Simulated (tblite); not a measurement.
## C$_{4}$H$_{12}$Si$_{3}$: geometry relaxation (part 1 of 4)

System: C$_{4}$H$_{12}$Si$_{3}$.
Method: GFN2-xTB geometry optimisation, gas phase (tblite 0.8.0).

It belongs to a series of runs on one base structure; here: constitutional isomer.

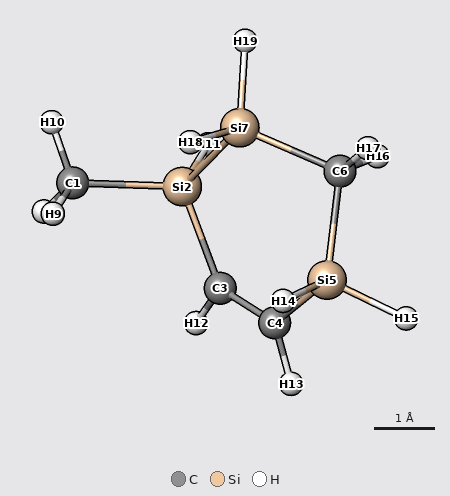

Fig. 1: The starting structure (ball-and-stick view, seen at a tilt; atoms are numbered from 1 in the order of the input). Bond lengths as drawn: C–C 1.35 Å, C–H 1.08 to 1.10 Å, C–Si 1.84 to 1.86 Å, H–Si 1.47 to 1.49 Å and Si–Si 2.34 Å.

Input file:
```
{"job": {"kind": "relax", "xc": "GFN2-xTB", "basis": "xTB"}, "charge": 0, "multiplicity": 1}
C      2.864400    -0.063100     0.146400
Si     1.233900    -0.111100    -0.750100
C      0.370100     1.510200    -0.722900
C     -0.870000     1.804000    -0.270800
Si    -2.108100     0.675300     0.544300
C     -1.942400    -1.091000    -0.013100
Si    -0.194400    -1.611200     0.347000
H      3.547600     0.652300    -0.324900
H      2.738000     0.247800     1.190700
H      3.339900    -1.041000     0.152500
H      1.417600    -0.542700    -2.153700
H      0.947700     2.309100    -1.166400
H     -1.239900     2.818600    -0.329200
H     -1.954200     0.778900     2.006200
H     -3.466800     1.174300     0.195000
H     -2.159300    -1.182300    -1.066900
H     -2.648600    -1.723400     0.527200
H      0.068000    -1.601200     1.815100
H      0.046700    -2.994300    -0.134000
```

The first line tells a small driver script what to run in tblite; the rest is the geometry in Å.

Launched with:
```bash
OMP_NUM_THREADS=1 python <driver script> task.json out
```

The program's output:
```
step      E/eV     max force
  0    -538.49625    1.986
  1    -538.60604    1.233
  2    -538.64384    0.397
  3    -538.65610    0.264
  4    -538.66903    0.300
  5    -538.67911    0.294
  6    -538.68994    0.229
  7    -538.69655    0.147
  8    -538.70082    0.133
  9    -538.70422    0.144
 10    -538.70735    0.145
 11    -538.71016    0.134
 12    -538.71286    0.121
 13    -538.71501    0.110
 14    -538.71645    0.079
 15    -538.71754    0.080
 16    -538.71856    0.086
 17    -538.71951    0.067
 18    -538.72017    0.064
 19    -538.72061    0.053
 20    -538.72106    0.057
 21    -538.72170    0.070
 22    -538.72252    0.067
 23    -538.72342    0.079
 24    -538.72434    0.072
 25    -538.72531    0.067
 26    -538.72622    0.057
 27    -538.72684    0.051
 28    -538.72718    0.049
 29    -538.72747    0.048
 30    -538.72790    0.057
 31    -538.72852    0.059
 32    -538.72922    0.055
 33    -538.72978    0.047
 34    -538.73015    0.041
 35    -538.73039    0.033
 36    -538.73058    0.030
 37    -538.73072    0.024
 38    -538.73084    0.025
 39    -538.73095    0.025
 40    -538.73103    0.020
 41    -538.73111    0.024
 42    -538.73119    0.028
 43    -538.73128    0.024
 44    -538.73135    0.017
 45    -538.73140    0.018
 46    -538.73145    0.020
 47    -538.73151    0.018
 48    -538.73156    0.015
 49    -538.73158    0.012
 50    -538.73160    0.010
 51    -538.73162    0.013
 52    -538.73164    0.014
 53    -538.73167    0.013
 54    -538.73168    0.012
 55    -538.73170    0.011
 56    -538.73171    0.010
 57    -538.73174    0.013
 58    -538.73176    0.015
 59    -538.73179    0.013
 60    -538.73180    0.011
 61    -538.73182    0.011
 62    -538.73185    0.012
 63    -538.73188    0.014
 64    -538.73191    0.011
 65    -538.73192    0.008
```

Trajectory as extended XYZ (Å, eV, eV/Å), 43 of the 66 frames kept, from step=0 to step=65:
```
19
Properties=species:S:1:pos:R:3:forces:R:3 step=0 energy=-538.49625
C     2.8644   -0.0631    0.1464    0.8350   0.4470   0.4150
Si    1.2339   -0.1111   -0.7501   -0.9300  -1.7550   0.0090
C     0.3701    1.5102   -0.7229   -1.3250   1.2710   0.1970
C    -0.8700    1.8040   -0.2708    1.1340  -0.2080  -0.3680
Si   -2.1081    0.6753    0.5443   -0.8480   0.5950   0.3580
C    -1.9424   -1.0910   -0.0131   -0.4950  -0.4670   0.1910
Si   -0.1944   -1.6112    0.3470    1.4610  -0.3810   0.0170
H     3.5476    0.6523   -0.3249   -0.0160  -0.2240   0.1790
H     2.7380    0.2478    1.1907    0.0520  -0.0870  -0.2900
H     3.3399   -1.0410    0.1525    0.0100   0.1070  -0.0340
H     1.4176   -0.5427   -2.1537    0.1500   0.1930  -0.0350
H     0.9477    2.3091   -1.1664    0.0140   0.3860  -0.0560
H    -1.2399    2.8186   -0.3292    0.1960   0.2080  -0.1510
H    -1.9542    0.7789    2.0062   -0.0010  -0.0060  -0.0350
H    -3.4668    1.1743    0.1950    0.2080  -0.0320   0.0660
H    -2.1593   -1.1823   -1.0669   -0.0750  -0.0680  -0.2320
H    -2.6486   -1.7234    0.5272   -0.0420   0.0520  -0.1330
H     0.0680   -1.6012    1.8151   -0.1890  -0.1240  -0.2810
H     0.0467   -2.9943   -0.1340   -0.1370   0.0920   0.1820
19
Properties=species:S:1:pos:R:3:forces:R:3 step=2 energy=-538.64384
C     2.8818   -0.0537    0.1544   -0.2490  -0.1110  -0.1730
Si    1.2077   -0.1536   -0.7476   -0.1030  -0.0550   0.0980
C     0.3595    1.5334   -0.7267   -0.1820  -0.2010   0.0200
C    -0.8643    1.8064   -0.2716    0.1670   0.0360  -0.0390
Si   -2.1293    0.6910    0.5524   -0.1140  -0.0210   0.0260
C    -1.9498   -1.1010   -0.0081    0.3270   0.0720   0.0410
Si   -0.1579   -1.6227    0.3477   -0.0210  -0.2470   0.0580
H     3.5499    0.6481   -0.3209    0.2080   0.0870  -0.0220
H     2.7397    0.2464    1.1850    0.0500   0.0510   0.0950
H     3.3412   -1.0376    0.1519    0.1180   0.0670   0.0140
H     1.4225   -0.5369   -2.1558    0.1180   0.1130  -0.0800
H     0.9476    2.3213   -1.1679    0.0560   0.3840  -0.0840
H    -1.2327    2.8228   -0.3338    0.1190   0.2300  -0.1000
H    -1.9543    0.7791    2.0061   -0.0150   0.0260   0.0780
H    -3.4627    1.1746    0.1966   -0.1630   0.1190  -0.0170
H    -2.1616   -1.1847   -1.0727   -0.0180  -0.0610   0.0470
H    -2.6526   -1.7246    0.5248   -0.1780  -0.1600   0.0190
H     0.0625   -1.6054    1.8072   -0.0800  -0.1250  -0.0690
H     0.0429   -2.9935   -0.1286   -0.0400  -0.2030   0.0880
19
Properties=species:S:1:pos:R:3:forces:R:3 step=3 energy=-538.65610
C     2.8795   -0.0546    0.1524   -0.1540  -0.0030  -0.1150
Si    1.2028   -0.1591   -0.7456    0.0040   0.0660   0.0030
C     0.3584    1.5319   -0.7280   -0.0660  -0.0410  -0.0500
C    -0.8640    1.8082   -0.2712    0.1060   0.0300  -0.0250
Si   -2.1334    0.6925    0.5537   -0.0130  -0.0280  -0.0050
C    -1.9449   -1.1008   -0.0069    0.1360  -0.0230   0.0730
Si   -0.1540   -1.6281    0.3487   -0.1280  -0.2260   0.0490
H     3.5537    0.6492   -0.3208    0.0980   0.0110   0.0120
H     2.7408    0.2471    1.1860    0.0470   0.0260   0.0120
H     3.3433   -1.0361    0.1520    0.1070   0.0480   0.0090
H     1.4250   -0.5343   -2.1574    0.1000   0.1100  -0.0410
H     0.9484    2.3289   -1.1693   -0.0540   0.1710   0.0060
H    -1.2298    2.8266   -0.3359    0.1240   0.1890  -0.0870
H    -1.9546    0.7795    2.0074   -0.0230   0.0270   0.0700
H    -3.4649    1.1766    0.1964   -0.1800   0.1180  -0.0200
H    -2.1621   -1.1860   -1.0726    0.0180  -0.0470   0.1050
H    -2.6561   -1.7276    0.5250   -0.0290  -0.0460  -0.0600
H     0.0606   -1.6080    1.8051   -0.0620  -0.1270  -0.0060
H     0.0418   -2.9968   -0.1265   -0.0290  -0.2520   0.0710
19
Properties=species:S:1:pos:R:3:forces:R:3 step=5 energy=-538.67911
C     2.8721   -0.0535    0.1450    0.1550   0.0820   0.0710
Si    1.1927   -0.1669   -0.7436    0.0860   0.1510  -0.1110
C     0.3566    1.5321   -0.7361    0.0190   0.1650  -0.0560
C    -0.8617    1.8153   -0.2708   -0.0350   0.0560  -0.0260
Si   -2.1418    0.6959    0.5553    0.0820   0.0380  -0.0590
C    -1.9340   -1.1043    0.0004   -0.2050  -0.0440   0.0530
Si   -0.1524   -1.6518    0.3523   -0.1080  -0.0760  -0.0610
H     3.5636    0.6495   -0.3189   -0.1110  -0.0690   0.0240
H     2.7454    0.2492    1.1853    0.0060  -0.0080  -0.1270
H     3.3529   -1.0295    0.1525    0.0080   0.0570  -0.0180
H     1.4359   -0.5222   -2.1620    0.0560   0.0920   0.0260
H     0.9438    2.3491   -1.1697   -0.1480  -0.1480   0.0880
H    -1.2153    2.8431   -0.3451    0.1160   0.0060  -0.0230
H    -1.9568    0.7821    2.0134   -0.0460   0.0260  -0.0160
H    -3.4788    1.1872    0.1954   -0.0370   0.0420   0.0120
H    -2.1612   -1.1911   -1.0653    0.0840  -0.0120   0.1190
H    -2.6617   -1.7337    0.5202    0.1210   0.0650  -0.0690
H     0.0530   -1.6214    1.8023   -0.0220  -0.1350   0.1250
H     0.0377   -3.0199   -0.1180   -0.0210  -0.2890   0.0470
19
Properties=species:S:1:pos:R:3:forces:R:3 step=6 energy=-538.68994
C     2.8711   -0.0516    0.1421    0.1740   0.0580   0.0870
Si    1.1890   -0.1672   -0.7450    0.0870   0.1110  -0.0690
C     0.3551    1.5352   -0.7418    0.0100   0.1220   0.0030
C    -0.8607    1.8212   -0.2716   -0.0920   0.0370  -0.0270
Si   -2.1448    0.6988    0.5546    0.0660   0.0780  -0.0580
C    -1.9317   -1.1066    0.0059   -0.2090   0.0240   0.0330
Si   -0.1544   -1.6680    0.3527   -0.0110   0.0070  -0.0950
H     3.5672    0.6484   -0.3175   -0.1260  -0.0210  -0.0190
H     2.7483    0.2504    1.1820   -0.0230   0.0050  -0.0910
H     3.3588   -1.0238    0.1523   -0.0260   0.0160  -0.0300
H     1.4440   -0.5124   -2.1643    0.0380   0.0780   0.0300
H     0.9377    2.3584   -1.1681   -0.1000  -0.1750   0.0560
H    -1.2035    2.8533   -0.3512    0.0700  -0.0440   0.0160
H    -1.9594    0.7844    2.0166   -0.0540   0.0260  -0.0780
H    -3.4880    1.1947    0.1951    0.0790  -0.0100   0.0350
H    -2.1583   -1.1945   -1.0577    0.0820   0.0040   0.0310
H    -2.6627   -1.7364    0.5160    0.0770   0.0420   0.0100
H     0.0479   -1.6332    1.8039   -0.0110  -0.1370   0.1120
H     0.0346   -3.0418   -0.1115   -0.0320  -0.2200   0.0530
19
Properties=species:S:1:pos:R:3:forces:R:3 step=8 energy=-538.70082
C     2.8751   -0.0487    0.1414    0.0140  -0.0090   0.0020
Si    1.1899   -0.1620   -0.7478    0.0300  -0.0130   0.0500
C     0.3520    1.5401   -0.7452   -0.0280  -0.0650   0.0800
C    -0.8627    1.8279   -0.2743   -0.0560  -0.0100  -0.0260
Si   -2.1451    0.7048    0.5514   -0.0040   0.0430  -0.0180
C    -1.9355   -1.1058    0.0125    0.0110   0.0610  -0.0100
Si   -0.1570   -1.6838    0.3490    0.0740   0.0290  -0.0370
H     3.5664    0.6486   -0.3184   -0.0310   0.0850  -0.0790
H     2.7500    0.2528    1.1767   -0.0290   0.0380   0.0390
H     3.3639   -1.0183    0.1507   -0.0180  -0.0440  -0.0270
H     1.4543   -0.4987   -2.1657    0.0310   0.0650   0.0010
H     0.9288    2.3616   -1.1653    0.0290  -0.0440  -0.0310
H    -1.1894    2.8626   -0.3563   -0.0250   0.0010   0.0370
H    -1.9648    0.7881    2.0154   -0.0440   0.0330  -0.0960
H    -3.4928    1.2016    0.1967    0.1260  -0.0280   0.0330
H    -2.1520   -1.1977   -1.0502    0.0300   0.0210  -0.0690
H    -2.6623   -1.7385    0.5143   -0.0360  -0.0030   0.1030
H     0.0421   -1.6523    1.8095   -0.0140  -0.1290  -0.0290
H     0.0295   -3.0731   -0.1018   -0.0600  -0.0300   0.0780
19
Properties=species:S:1:pos:R:3:forces:R:3 step=9 energy=-538.70422
C     2.8774   -0.0478    0.1418   -0.0430  -0.0160  -0.0270
Si    1.1919   -0.1597   -0.7479   -0.0040  -0.0590   0.0730
C     0.3503    1.5405   -0.7439   -0.0240  -0.0990   0.0740
C    -0.8650    1.8294   -0.2760   -0.0080  -0.0140  -0.0220
Si   -2.1445    0.7078    0.5497   -0.0160  -0.0140  -0.0050
C    -1.9375   -1.1039    0.0141    0.0940   0.0210  -0.0250
Si   -0.1564   -1.6870    0.3466    0.0550   0.0070   0.0030
H     3.5644    0.6507   -0.3208   -0.0010   0.0900  -0.0740
H     2.7495    0.2544    1.1757   -0.0120   0.0390   0.0590
H     3.3646   -1.0180    0.1493   -0.0070  -0.0350  -0.0200
H     1.4579   -0.4930   -2.1657    0.0300   0.0610  -0.0070
H     0.9265    2.3599   -1.1650    0.0570  -0.0030  -0.0430
H    -1.1861    2.8648   -0.3565   -0.0550   0.0290   0.0300
H    -1.9677    0.7901    2.0120   -0.0310   0.0370  -0.0610
H    -3.4903    1.2026    0.1981    0.0780  -0.0080   0.0140
H    -2.1490   -1.1979   -1.0497    0.0050   0.0240  -0.0570
H    -2.6624   -1.7387    0.5166   -0.0360   0.0150   0.0900
H     0.0402   -1.6614    1.8110   -0.0140  -0.1180  -0.0820
H     0.0265   -3.0834   -0.0970   -0.0680   0.0420   0.0810
19
Properties=species:S:1:pos:R:3:forces:R:3 step=11 energy=-538.71016
C     2.8803   -0.0458    0.1416   -0.0530   0.0150  -0.0240
Si    1.1945   -0.1598   -0.7446   -0.0400  -0.0710   0.0320
C     0.3476    1.5375   -0.7386    0.0210  -0.0360   0.0030
C    -0.8694    1.8318   -0.2797    0.0550   0.0020   0.0060
Si   -2.1438    0.7112    0.5461    0.0200  -0.0960  -0.0110
C    -1.9369   -1.1014    0.0156    0.1130  -0.0650  -0.0300
Si   -0.1528   -1.6927    0.3427   -0.0320  -0.0340   0.0420
H     3.5599    0.6582   -0.3285   -0.0160   0.0180  -0.0130
H     2.7485    0.2591    1.1761    0.0340   0.0120   0.0060
H     3.3652   -1.0186    0.1459    0.0030   0.0370  -0.0030
H     1.4660   -0.4792   -2.1658    0.0170   0.0490   0.0080
H     0.9250    2.3550   -1.1659    0.0480  -0.0280  -0.0090
H    -1.1834    2.8698   -0.3553   -0.0660   0.0150   0.0050
H    -1.9744    0.7960    2.0037   -0.0030   0.0400   0.0380
H    -3.4829    1.2044    0.2009   -0.0540   0.0340  -0.0340
H    -2.1436   -1.1968   -1.0509   -0.0240   0.0160   0.0140
H    -2.6628   -1.7365    0.5243    0.0390   0.0820   0.0010
H     0.0363   -1.6844    1.8088    0.0000  -0.0830  -0.0820
H     0.0170   -3.0987   -0.0839   -0.0620   0.0920   0.0490
19
Properties=species:S:1:pos:R:3:forces:R:3 step=12 energy=-538.71286
C     2.8804   -0.0443    0.1410   -0.0280   0.0320  -0.0040
Si    1.1943   -0.1623   -0.7420   -0.0380  -0.0380  -0.0090
C     0.3470    1.5352   -0.7361    0.0350   0.0160  -0.0310
C    -0.8705    1.8332   -0.2813    0.0530   0.0060   0.0260
Si   -2.1432    0.7106    0.5442    0.0360  -0.0760  -0.0160
C    -1.9335   -1.1020    0.0156    0.0570  -0.0640  -0.0230
Si   -0.1512   -1.6965    0.3420   -0.0560  -0.0340   0.0310
H     3.5573    0.6624   -0.3325   -0.0410  -0.0250   0.0170
H     2.7489    0.2617    1.1764    0.0500  -0.0020  -0.0320
H     3.3656   -1.0179    0.1442    0.0060   0.0710   0.0030
H     1.4704   -0.4711   -2.1657    0.0060   0.0370   0.0210
H     0.9257    2.3521   -1.1667    0.0360  -0.0590   0.0140
H    -1.1838    2.8726   -0.3546   -0.0500  -0.0230  -0.0060
H    -1.9777    0.7999    2.0006    0.0070   0.0330   0.0650
H    -3.4806    1.2062    0.2014   -0.0800   0.0330  -0.0480
H    -2.1416   -1.1958   -1.0514   -0.0260   0.0020   0.0360
H    -2.6621   -1.7332    0.5281    0.0720   0.0900  -0.0370
H     0.0343   -1.6979    1.8054    0.0120  -0.0610  -0.0260
H     0.0106   -3.1035   -0.0761   -0.0500   0.0590   0.0150
19
Properties=species:S:1:pos:R:3:forces:R:3 step=14 energy=-538.71645
C     2.8787   -0.0411    0.1397   -0.0080   0.0240   0.0110
Si    1.1920   -0.1673   -0.7389   -0.0200   0.0180  -0.0290
C     0.3476    1.5325   -0.7342    0.0170   0.0320  -0.0330
C    -0.8695    1.8352   -0.2817    0.0150  -0.0120   0.0420
Si   -2.1413    0.7074    0.5411    0.0030   0.0350   0.0100
C    -1.9263   -1.1045    0.0146   -0.0360   0.0300  -0.0090
Si   -0.1514   -1.7034    0.3422   -0.0140  -0.0020   0.0010
H     3.5520    0.6670   -0.3373   -0.0470  -0.0280   0.0170
H     2.7522    0.2653    1.1755    0.0410   0.0010  -0.0290
H     3.3668   -1.0130    0.1420    0.0150   0.0640   0.0040
H     1.4769   -0.4583   -2.1645   -0.0070   0.0100   0.0180
H     0.9289    2.3459   -1.1673    0.0430  -0.0510   0.0170
H    -1.1865    2.8749   -0.3542   -0.0140  -0.0660  -0.0120
H    -1.9819    0.8068    1.9995    0.0090   0.0140   0.0340
H    -3.4810    1.2099    0.1996   -0.0180  -0.0100  -0.0420
H    -2.1404   -1.1950   -1.0506   -0.0210  -0.0230   0.0080
H    -2.6582   -1.7253    0.5318    0.0460   0.0270  -0.0310
H     0.0322   -1.7194    1.8005    0.0250  -0.0290   0.0690
H    -0.0006   -3.1085   -0.0653   -0.0290  -0.0360  -0.0450
```

Time and hardware: the GFN2-xTB geometry optimisation behind this (19 atoms in its input) needed 0.97 s of wall time on one thread of Arm Neoverse N1, with a peak memory of 0.18 GiB. The host was shared with other jobs.
